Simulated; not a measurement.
**Geometry relaxation of IBr**

- system: IBr
- method: RHF-CCSD(T), frozen core/def2-TZVPD

The run did not end well.

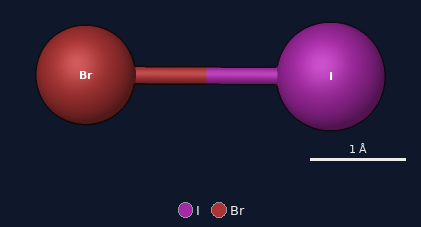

Fig. 1: The input geometry (ball-and-stick view, seen on its broad side).

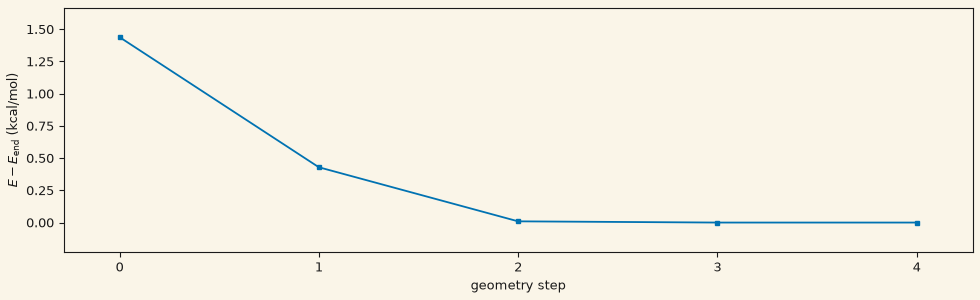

Fig. 2: Progress of the relaxation, step by step (the first geometry is step 0 here and step 1 in the log).

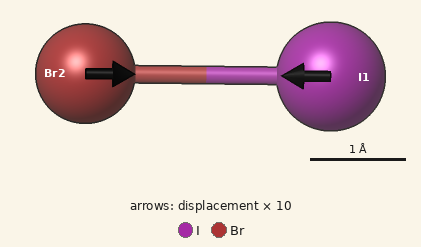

Fig. 3: The starting structure with the displacements as black arrows, magnified 10 times (ball-and-stick view, seen at a tilt). The two geometries are laid on each other by the best rigid fit. The run was cut off at its time limit before the relaxation converged, so the last structure is only a point on the way. After 4 geometry steps the energy has fallen by 1.44 kcal/mol. The largest force component goes from 1.1 to 0.00017 eV/Å. The largest moves after the best rigid fit, 0.053 Å, are those of I1 and Br2. Largest moves by element: I 0.053 Å, Br 0.053 Å. Among the contacts that change: I1–Br2 2.590 → 2.483 Å. (Atoms are counted from 1 in the order of the input.)

These pictures come from the run below.

### Input
```yaml
crystal:
  periodic: [false, false, false]
  atoms:
    - { symbol: I, position_ang: [0.0, 0.0, 0.0] }
    - { symbol: Br, position_ang: [2.59, 0.0, 0.0] }
basis:
  gaussian: { orbitals: def2-TZVPD }
hamiltonian:
  xc: hf
output:
  forces: true
correlation:
  method: ccsd_t
relax:
  f_tol: 0.003
  max_steps: 120
```

Launch command:
```bash
dft run input.yaml --threads 1 --pin off --max-ram 2560MiB --backend cpu --events-out ev --progress --plain --runs-dir out
```

### Log
```
The last accepted step is kept in [file] (removed where the run ends without a failure and the disk answers)
Engine: dft, aarch64-unknown-linux-gnu
Functional definition: HF
  exchange = exact_x
  correlation = 0
964 factors; integrals over basis functions are off by at most 4.1e-4 eV
mean field evaluation 1: about -78071.2519 eV, gradient 1.0e1 eV
mean field evaluation 2: about -78071.3005 eV, gradient 1.0e1 eV
mean field evaluation 4: about -78071.6187 eV, gradient 1.3e0 eV
mean field evaluation 8: about -78071.6253 eV, gradient 1.1e-4 eV
mean field evaluation 16: about -78071.5516 eV, gradient 1.3e0 eV
mean field -78071.62527149 eV, -2869.0793098791 hartree, gradient 3.0e-6 eV, S^2 0.000000; 0 other end points of the search recorded, 0 dependent functions left out
13 core orbitals not correlated: weight in the atoms' cores, before any rotation towards them, 1.000 or more for the frozen orbitals, at most 0.000 for the correlated occupied ones
reference -78071.62527149 eV, -2869.0793098791 hartree; 17, 17 occupied and 86, 86 virtual orbitals, 964 factors
second order -20.92270081 eV of doubles, -0.00000000 eV of singles
cycle   1  -19.84628131 eV  change     1.1e0 eV  update   8.3e-2
cycle   2  -20.32576777 eV  change   -4.8e-1 eV  update   2.4e-2
cycle   3  -20.37507529 eV  change   -4.9e-2 eV  update   1.1e-2
cycle   4  -20.35558552 eV  change    1.9e-2 eV  update   2.7e-3
cycle   5  -20.35602016 eV  change   -4.3e-4 eV  update   1.3e-3
cycle   6  -20.35717094 eV  change   -1.2e-3 eV  update   3.6e-4
cycle   7  -20.35686499 eV  change    3.1e-4 eV  update   1.4e-4
cycle   8  -20.35686961 eV  change   -4.6e-6 eV  update   3.4e-5
cycle   9  -20.35689773 eV  change   -2.8e-5 eV  update   1.0e-5
cycle  10  -20.35689384 eV  change    3.9e-6 eV  update   3.2e-6
cycle  11  -20.35689451 eV  change   -6.6e-7 eV  update   1.3e-6
perturbative tasks: 0 of 5720
perturbative tasks: 286 of 5720
perturbative tasks: 572 of 5720
perturbative tasks: 858 of 5720
perturbative tasks: 1144 of 5720
perturbative tasks: 1430 of 5720
perturbative tasks: 1716 of 5720
perturbative tasks: 2002 of 5720
perturbative tasks: 2288 of 5720
perturbative tasks: 2574 of 5720
perturbative tasks: 2860 of 5720
perturbative tasks: 3146 of 5720
perturbative tasks: 3432 of 5720
perturbative tasks: 3718 of 5720
perturbative tasks: 4004 of 5720
perturbative tasks: 4290 of 5720
perturbative tasks: 4576 of 5720
perturbative tasks: 4862 of 5720
perturbative tasks: 5148 of 5720
perturbative tasks: 5434 of 5720
perturbative correction -0.56422420 eV, -0.0207348570 hartree
the calculation of the forces begins
relax step   1: F+E_penalty+E_count = -78092.54639020 eV  Δ(F+E_penalty+E_count) = +0.000e0 eV  max|allowed force component| = 1.082e0 eV/Å  Δτ_max = 0.0000 Å  (79 SCF iters, accepted)
these checks for a lower state are left out or cut short: starts, cluster_reference, orbital_swaps, neighbouring_geometries, increment
964 factors; integrals over basis functions are off by at most 4.8e-4 eV
mean field evaluation 32: about -78071.5817 eV, gradient 8.9e0 eV
mean field -78071.72438124 eV, -2869.0829520950 hartree, gradient 6.1e-6 eV, S^2 0.000000; 0 other end points of the search recorded, 0 dependent functions left out
13 core orbitals not correlated: weight in the atoms' cores, before any rotation towards them, 1.000 or more for the frozen orbitals, at most 0.000 for the correlated occupied ones
reference -78071.72438124 eV, -2869.0829520950 hartree; 17, 17 occupied and 86, 86 virtual orbitals, 964 factors
second order -20.93084465 eV of doubles, -0.00000000 eV of singles
cycle   1  -19.82895931 eV  change     1.1e0 eV  update   8.0e-2
cycle   2  -20.30088836 eV  change   -4.7e-1 eV  update   2.2e-2
cycle   3  -20.33808269 eV  change   -3.7e-2 eV  update   8.9e-3
cycle   4  -20.32218155 eV  change    1.6e-2 eV  update   2.1e-3
cycle   5  -20.32261133 eV  change   -4.3e-4 eV  update   9.4e-4
cycle   6  -20.32333004 eV  change   -7.2e-4 eV  update   2.5e-4
cycle   7  -20.32309427 eV  change    2.4e-4 eV  update   9.3e-5
cycle   8  -20.32310101 eV  change   -6.7e-6 eV  update   2.3e-5
cycle   9  -20.32312087 eV  change   -2.0e-5 eV  update   6.9e-6
cycle  10  -20.32311932 eV  change    1.6e-6 eV  update   2.1e-6
perturbative tasks: 0 of 5720
perturbative tasks: 286 of 5720
perturbative tasks: 572 of 5720
perturbative tasks: 858 of 5720
perturbative tasks: 1144 of 5720
perturbative tasks: 1430 of 5720
perturbative tasks: 1716 of 5720
perturbative tasks: 2002 of 5720
perturbative tasks: 2288 of 5720
perturbative tasks: 2574 of 5720
perturbative tasks: 2860 of 5720
perturbative tasks: 3146 of 5720
perturbative tasks: 3432 of 5720
perturbative tasks: 3718 of 5720
perturbative tasks: 4004 of 5720
perturbative tasks: 4290 of 5720
perturbative tasks: 4576 of 5720
perturbative tasks: 4862 of 5720
perturbative tasks: 5148 of 5720
perturbative tasks: 5434 of 5720
perturbative correction -0.54266922 eV, -0.0199427259 hartree
the calculation of the forces begins
relax step   2: F+E_penalty+E_count = -78092.59016978 eV  Δ(F+E_penalty+E_count) = -4.378e-2 eV  max|allowed force component| = 7.458e-1 eV/Å  Δτ_max = 0.0792 Å  (58 SCF iters, accepted)
these checks for a lower state are left out or cut short: starts, cluster_reference, orbital_swaps, neighbouring_geometries, increment
964 factors; integrals over basis functions are off by at most 3.6e-4 eV
mean field -78071.72565715 eV, -2869.0829989841 hartree, gradient 6.2e-6 eV, S^2 0.000000; 0 other end points of the search recorded, 0 dependent functions left out
13 core orbitals not correlated: weight in the atoms' cores, before any rotation towards them, 1.000 or more for the frozen orbitals, at most 0.000 for the correlated occupied ones
reference -78071.72565715 eV, -2869.0829989841 hartree; 17, 17 occupied and 86, 86 virtual orbitals, 964 factors
second order -20.92398321 eV of doubles, -0.00000000 eV of singles
cycle   1  -19.83291865 eV  change     1.1e0 eV  update   8.1e-2
cycle   2  -20.30750910 eV  change   -4.7e-1 eV  update   2.3e-2
cycle   3  -20.34874870 eV  change   -4.1e-2 eV  update   9.5e-3
cycle   4  -20.33163734 eV  change    1.7e-2 eV  update   2.3e-3
cycle   5  -20.33207132 eV  change   -4.3e-4 eV  update   1.1e-3
cycle   6  -20.33293308 eV  change   -8.6e-4 eV  update   2.9e-4
cycle   7  -20.33267337 eV  change    2.6e-4 eV  update   1.1e-4
cycle   8  -20.33267974 eV  change   -6.4e-6 eV  update   2.7e-5
cycle   9  -20.33270218 eV  change   -2.2e-5 eV  update   7.8e-6
cycle  10  -20.33270005 eV  change    2.1e-6 eV  update   2.4e-6
perturbative tasks: 0 of 5720
perturbative tasks: 286 of 5720
perturbative tasks: 572 of 5720
perturbative tasks: 858 of 5720
perturbative tasks: 1144 of 5720
perturbative tasks: 1430 of 5720
perturbative tasks: 1716 of 5720
perturbative tasks: 2002 of 5720
perturbative tasks: 2288 of 5720
perturbative tasks: 2574 of 5720
perturbative tasks: 2860 of 5720
perturbative tasks: 3146 of 5720
perturbative tasks: 3432 of 5720
perturbative tasks: 3718 of 5720
perturbative tasks: 4004 of 5720
perturbative tasks: 4290 of 5720
perturbative tasks: 4576 of 5720
perturbative tasks: 4862 of 5720
perturbative tasks: 5148 of 5720
perturbative tasks: 5434 of 5720
perturbative correction -0.55001360 eV, -0.0202126272 hartree
the calculation of the forces begins
relax step   3: F+E_penalty+E_count = -78092.60837081 eV  Δ(F+E_penalty+E_count) = -1.820e-2 eV  max|allowed force component| = 1.014e-1 eV/Å  Δτ_max = 0.0299 Å  (60 SCF iters, accepted)
these checks for a lower state are left out or cut short: starts, cluster_reference, orbital_swaps, neighbouring_geometries, increment
964 factors; integrals over basis functions are off by at most 3.6e-4 eV
mean field evaluation 64: about -78071.7285 eV, gradient 2.1e-6 eV
mean field -78071.72852893 eV, -2869.0831045200 hartree, gradient 2.1e-6 eV, S^2 0.000000; 0 other end points of the search recorded, 0 dependent functions left out
13 core orbitals not correlated: weight in the atoms' cores, before any rotation towards them, 1.000 or more for the frozen orbitals, at most 0.000 for the correlated occupied ones
reference -78071.72852893 eV, -2869.0831045200 hartree; 17, 17 occupied and 86, 86 virtual orbitals, 964 factors
second order -20.92459705 eV of doubles, -0.00000000 eV of singles
cycle   1  -19.83222161 eV  change     1.1e0 eV  update   8.1e-2
cycle   2  -20.30645334 eV  change   -4.7e-1 eV  update   2.3e-2
cycle   3  -20.34713773 eV  change   -4.1e-2 eV  update   9.4e-3
cycle   4  -20.33019148 eV  change    1.7e-2 eV  update   2.3e-3
cycle   5  -20.33062493 eV  change   -4.3e-4 eV  update   1.0e-3
cycle   6  -20.33146751 eV  change   -8.4e-4 eV  update   2.8e-4
cycle   7  -20.33121072 eV  change    2.6e-4 eV  update   1.1e-4
cycle   8  -20.33121736 eV  change   -6.6e-6 eV  update   2.6e-5
cycle   9  -20.33123931 eV  change   -2.2e-5 eV  update   7.7e-6
cycle  10  -20.33123721 eV  change    2.1e-6 eV  update   2.3e-6
perturbative tasks: 0 of 5720
perturbative tasks: 286 of 5720
perturbative tasks: 572 of 5720
perturbative tasks: 858 of 5720
perturbative tasks: 1144 of 5720
perturbative tasks: 1430 of 5720
perturbative tasks: 1716 of 5720
perturbative tasks: 2002 of 5720
perturbative tasks: 2288 of 5720
perturbative tasks: 2574 of 5720
perturbative tasks: 2860 of 5720
perturbative tasks: 3146 of 5720
perturbative tasks: 3432 of 5720
perturbative tasks: 3718 of 5720
perturbative tasks: 4004 of 5720
perturbative tasks: 4290 of 5720
perturbative tasks: 4576 of 5720
perturbative tasks: 4862 of 5720
perturbative tasks: 5148 of 5720
perturbative tasks: 5434 of 5720
perturbative correction -0.54901390 eV, -0.0201758887 hartree
the calculation of the forces begins
relax step   4: F+E_penalty+E_count = -78092.60878004 eV  Δ(F+E_penalty+E_count) = -4.092e-4 eV  max|allowed force component| = 4.071e-3 eV/Å  Δτ_max = 0.0039 Å  (49 SCF iters, accepted)
these checks for a lower state are left out or cut short: starts, cluster_reference, orbital_swaps, neighbouring_geometries, increment
964 factors; integrals over basis functions are off by at most 3.7e-4 eV
mean field -78071.72863318 eV, -2869.0831083510 hartree, gradient 2.3e-6 eV, S^2 0.000000; 0 other end points of the search recorded, 0 dependent functions left out
13 core orbitals not correlated: weight in the atoms' cores, before any rotation towards them, 1.000 or more for the frozen orbitals, at most 0.000 for the correlated occupied ones
reference -78071.72863318 eV, -2869.0831083510 hartree; 17, 17 occupied and 86, 86 virtual orbitals, 964 factors
second order -20.92462507 eV of doubles, -0.00000000 eV of singles
cycle   1  -19.83219287 eV  change     1.1e0 eV  update   8.1e-2
cycle   2  -20.30640936 eV  change   -4.7e-1 eV  update   2.3e-2
cycle   3  -20.34707018 eV  change   -4.1e-2 eV  update   9.4e-3
cycle   4  -20.33013123 eV  change    1.7e-2 eV  update   2.3e-3
cycle   5  -20.33056461 eV  change   -4.3e-4 eV  update   1.0e-3
cycle   6  -20.33140592 eV  change   -8.4e-4 eV  update   2.8e-4
cycle   7  -20.33114968 eV  change    2.6e-4 eV  update   1.1e-4
cycle   8  -20.33115628 eV  change   -6.6e-6 eV  update   2.6e-5
cycle   9  -20.33117830 eV  change   -2.2e-5 eV  update   7.7e-6
cycle  10  -20.33117636 eV  change    1.9e-6 eV  update   2.3e-6
perturbative tasks: 0 of 5720
perturbative tasks: 286 of 5720
perturbative tasks: 572 of 5720
perturbative tasks: 858 of 5720
perturbative tasks: 1144 of 5720
perturbative tasks: 1430 of 5720
perturbative tasks: 1716 of 5720
perturbative tasks: 2002 of 5720
perturbative tasks: 2288 of 5720
perturbative tasks: 2574 of 5720
perturbative tasks: 2860 of 5720
perturbative tasks: 3146 of 5720
perturbative tasks: 3432 of 5720
perturbative tasks: 3718 of 5720
perturbative tasks: 4004 of 5720
perturbative tasks: 4290 of 5720
perturbative tasks: 4576 of 5720
perturbative tasks: 4862 of 5720
perturbative tasks: 5148 of 5720
perturbative tasks: 5434 of 5720
perturbative correction -0.54897153 eV, -0.0201743315 hartree
the calculation of the forces begins
relax step   5: F+E_penalty+E_count = -78092.60878107 eV  Δ(F+E_penalty+E_count) = -1.024e-6 eV  max|allowed force component| = 1.680e-4 eV/Å  Δτ_max = 0.0002 Å  (40 SCF iters, accepted)
964 factors; integrals over basis functions are off by at most 3.7e-4 eV
mean field evaluation 96: about -78071.7285 eV, gradient 1.7e-1 eV
mean field -78071.72863318 eV, -2869.0831083510 hartree, gradient 2.3e-6 eV, S^2 0.000000; 1 other end points of the search recorded, 0 dependent functions left out
13 core orbitals not correlated: weight in the atoms' cores, before any rotation towards them, 1.000 or more for the frozen orbitals, at most 0.000 for the correlated occupied ones
reference -78071.72863318 eV, -2869.0831083510 hartree; 17, 17 occupied and 86, 86 virtual orbitals, 964 factors
second order -20.92462507 eV of doubles, -0.00000000 eV of singles
cycle   1  -19.83219287 eV  change     1.1e0 eV  update   8.1e-2
cycle   2  -20.30640936 eV  change   -4.7e-1 eV  update   2.3e-2
cycle   3  -20.34707018 eV  change   -4.1e-2 eV  update   9.4e-3
cycle   4  -20.33013123 eV  change    1.7e-2 eV  update   2.3e-3
cycle   5  -20.33056461 eV  change   -4.3e-4 eV  update   1.0e-3
cycle   6  -20.33140592 eV  change   -8.4e-4 eV  update   2.8e-4
cycle   7  -20.33114967 eV  change    2.6e-4 eV  update   1.1e-4
cycle   8  -20.33115630 eV  change   -6.6e-6 eV  update   2.6e-5
cycle   9  -20.33117830 eV  change   -2.2e-5 eV  update   7.7e-6
cycle  10  -20.33117637 eV  change    1.9e-6 eV  update   2.3e-6
perturbative tasks: 0 of 5720
perturbative tasks: 286 of 5720
perturbative tasks: 572 of 5720
perturbative tasks: 858 of 5720
perturbative tasks: 1144 of 5720
perturbative tasks: 1430 of 5720
perturbative tasks: 1716 of 5720
perturbative tasks: 2002 of 5720
perturbative tasks: 2288 of 5720
perturbative tasks: 2574 of 5720
perturbative tasks: 2860 of 5720
perturbative tasks: 3146 of 5720
perturbative tasks: 3432 of 5720
perturbative tasks: 3718 of 5720
perturbative tasks: 4004 of 5720
perturbative tasks: 4290 of 5720
perturbative tasks: 4576 of 5720
perturbative tasks: 4862 of 5720
perturbative tasks: 5148 of 5720
perturbative tasks: 5434 of 5720
perturbative correction -0.54897153 eV, -0.0201743317 hartree
the calculation of the forces begins
```

### Trajectory as extended XYZ (Å, eV, eV/Å), 5 frames, from step=1 to step=5
```
2
Properties=species:S:1:pos:R:3:forces:R:3 step=1 energy=-78092.54639
I     0.0000    0.0000    0.0000    1.0824   0.0000   0.0000
Br    2.5900    0.0000    0.0000   -1.0824   0.0000   0.0000
2
Properties=species:S:1:pos:R:3:forces:R:3 step=2 energy=-78092.59017
I     0.0792    0.0000    0.0000   -0.7458   0.0000   0.0000
Br    2.5108    0.0000    0.0000    0.7458   0.0000   0.0000
2
Properties=species:S:1:pos:R:3:forces:R:3 step=3 energy=-78092.60837
I     0.0492    0.0000    0.0000    0.1014   0.0000   0.0000
Br    2.5408    0.0000    0.0000   -0.1014   0.0000   0.0000
2
Properties=species:S:1:pos:R:3:forces:R:3 step=4 energy=-78092.60878
I     0.0531    0.0000    0.0000    0.0041   0.0000   0.0000
Br    2.5369    0.0000    0.0000   -0.0041   0.0000   0.0000
2
Properties=species:S:1:pos:R:3:forces:R:3 step=5 energy=-78092.60878
I     0.0533    0.0000    0.0000   -0.0002   0.0000   0.0000
Br    2.5367    0.0000    0.0000    0.0002   0.0000   0.0000
```

### Outcome

- outcome: stopped at the time limit
- hardware: 1 thread of Arm Neoverse N1, 24 GiB of memory available, shared host
- wall time: 25 min
- peak memory: 0.87 GiB

### What went wrong

The run was cut off by its time limit, so the output is incomplete.
